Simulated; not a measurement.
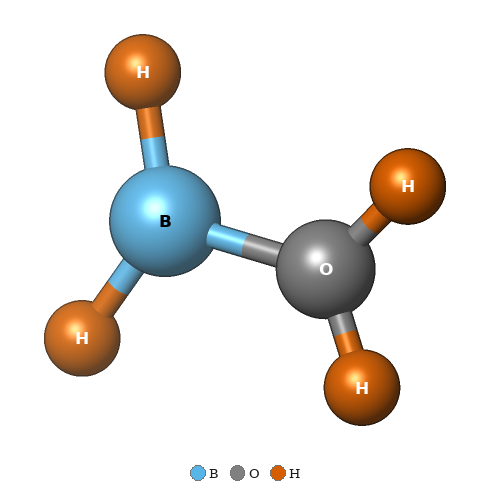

State: charge +1, singlet. The geometry was computed by an optimisation with PBE0-D4/def2-TZVP. No frequency run is at hand to confirm it as a minimum. Properties computed with RKS PBE0-D4/def2-TZVPP.

Question: Give the HOMO energy (Kohn–Sham orbital) at this level.

Answer: −16.75 eV.

Question: Give the LUMO energy (Kohn–Sham orbital) at this level.

Answer: −7.45 eV.

Time and hardware: the PBE0-D4/def2-TZVPP run behind this (6 atoms in its input) needed 0.75 s of wall time on 2 threads of Arm Neoverse V2. The host was shared, and the program was a development build.
